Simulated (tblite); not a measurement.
Energy and gradient calculation, with input and output: C$_{2}$H$_{9}$InO

- system: C$_{2}$H$_{9}$InO, SMILES C[O+](C)[InH3-]
- method: GFN1-xTB, R-SCC (tblite 0.8.0)

A bond length was changed on purpose from its optimised value.

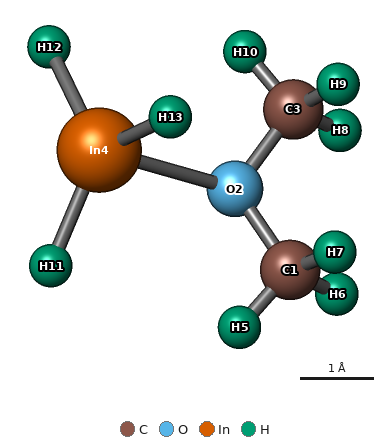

Fig. 1: The structure (ball-and-stick view, seen at a tilt; atoms are numbered from 1 in the order of the input). Sticks mark near contacts. Bond lengths as drawn: C–H 1.09 to 1.10 Å, C–O 1.42 Å, H–In 1.73 to 1.99 Å and In–O 2.39 Å.

**The input (job.py)**
```python
"""GFN1-xTB energy and gradient with ASE"""
import json
import numpy as np
from ase import Atom, Atoms
from tblite.ase import TBLite
from ase.units import Debye

system = Atoms([
    Atom("C", (-0.438550, 1.383846, -0.910861)),
    Atom("O", (-0.310150, 0.348146, 0.045439)),
    Atom("C", (0.685050, 0.620146, 1.014739)),
    Atom("In", (-0.323950, -1.875154, -0.829761)),
    Atom("H", (-1.235250, 1.096646, -1.595361)),
    Atom("H", (-0.702550, 2.322246, -0.412961)),
    Atom("H", (0.495050, 1.515946, -1.468861)),
    Atom("H", (0.442850, 1.543346, 1.550639)),
    Atom("H", (1.669750, 0.717946, 0.544339)),
    Atom("H", (0.695450, -0.215654, 1.712539)),
    Atom("H", (-1.788550, -1.668854, -1.729261)),
    Atom("H", (-0.338900, -2.757200, 0.954800)),
    Atom("H", (1.193750, -1.685754, -1.653561)),
])
start = system.get_positions()

system.calc = TBLite(method="GFN1-xTB", multiplicity=1, accuracy=0.1)
print(f"Potential energy: {system.get_potential_energy():.6f} eV")
print(f"Dipole: {np.linalg.norm(system.get_dipole_moment()) / Debye:.4f} D")
print("Charges:", np.round(system.get_charges(), 4))
print("Forces (eV/angstrom):")
for a, F in zip(system, system.get_forces()):
    print(f"{a.symbol:<2} {F[0]:11.6f} {F[1]:11.6f} {F[2]:11.6f}")
json.dump(dict(energy=system.get_potential_energy(), forces=system.get_forces().tolist(), dipole=system.get_dipole_moment().tolist(), charges=system.get_charges().tolist(),
               symbols=system.get_chemical_symbols(), start=start.tolist(), final=system.positions.tolist()), open("results.json", "w"))
```

Machine: 1 thread of Intel Xeon @ 2.50GHz (Skylake/Cascade Lake), 189 GiB of memory available, shared host.

Launch command:
```bash
python job.py
```

**Output**
```
------------------------------------------------------------
  cycle        total energy    energy error   density error
------------------------------------------------------------
      1     -15.21151225622  -1.5329147E+01   4.2335461E-01
      2     -15.29392106446  -8.2408808E-02   2.4504717E-01
      3     -15.29550616520  -1.5851007E-03   7.1326020E-02
      4     -15.29623982252  -7.3365732E-04   6.4741321E-03
      5     -15.29628454509  -4.4722571E-05   2.4968370E-03
      6     -15.29629805648  -1.3511393E-05   5.8343179E-04
      7     -15.29629864298  -5.8649579E-07   1.5114320E-04
      8     -15.29629867983  -3.6858243E-08   2.8257737E-05
      9     -15.29629868140  -1.5648531E-09   1.1195772E-06
------------------------------------------------------------

 total:                                   0.014 sec
Potential energy: -416.233488 eV
Dipole: 4.8335 D
Charges: [ 0.1648 -0.3828  0.1649  0.2481  0.0444  0.0162  0.0208  0.0154  0.0204
  0.047  -0.0946 -0.1568 -0.1077]
Forces (eV/angstrom):
C    -0.062853    0.118037   -0.034062
O    -0.002190    0.042890   -0.006030
C     0.043068    0.060971    0.143360
In    0.005406   -1.151934    1.217013
H    -0.021818    0.034584   -0.026219
H     0.001580    0.047207   -0.035452
H    -0.002678    0.047678   -0.025799
H     0.042867    0.021064    0.034802
H     0.030802    0.023186    0.034838
H     0.009269   -0.005237    0.032809
H     0.124359   -0.039742    0.198845
H    -0.000141    0.850373   -1.710067
H    -0.167671   -0.049077    0.175963
```

**Key numbers**

```csv
quantity,value
outcome,converged
total energy,−15.296299 hartree
largest force,1.910 eV/Å
dipole moment,4.83 D
wall time,0.8 s
peak memory,0.067 GiB
```
